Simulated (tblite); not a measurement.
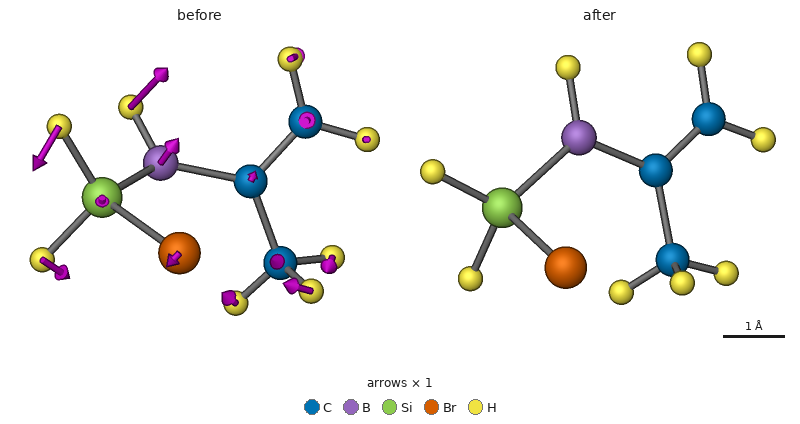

The structure of C$_{3}$H$_{8}$BBrSi before (left) and after (right) a relaxation, at one scale. The purple arrows give the displacements, at their true length.

The picture is a ball-and-stick view, seen at a tilt.

Level of theory: GFN2-xTB geometry optimisation, gas phase in tblite. 

What changed between the two?

Over 104 geometry steps the energy falls by 0.489 eV. An H atom moves most after the best rigid fit: 1.32 Å. By element the largest moves are H 1.32 Å, B 0.65 Å, C 0.55 Å, Br 0.34 Å, Si 0.28 Å. Among the contacts that change: C–H 1.142 → 1.088 Å, B–Si 1.907 → 1.953 Å, B–H 1.211 → 1.174 Å, H–Si 1.497 → 1.468 Å. Among the angles between lasting bonds that change: B–Si–H 107.4° → 118.3°, B–Si–H 108.8° → 119.4°, Br–Si–H 108.5° → 100.4°. Among other motions, groups turn about B–C by about 55°, B–Si by about 45°, C–C by about 30°. Cost: 1.2 s on 1 thread of Arm Neoverse N1, with other jobs on the host.
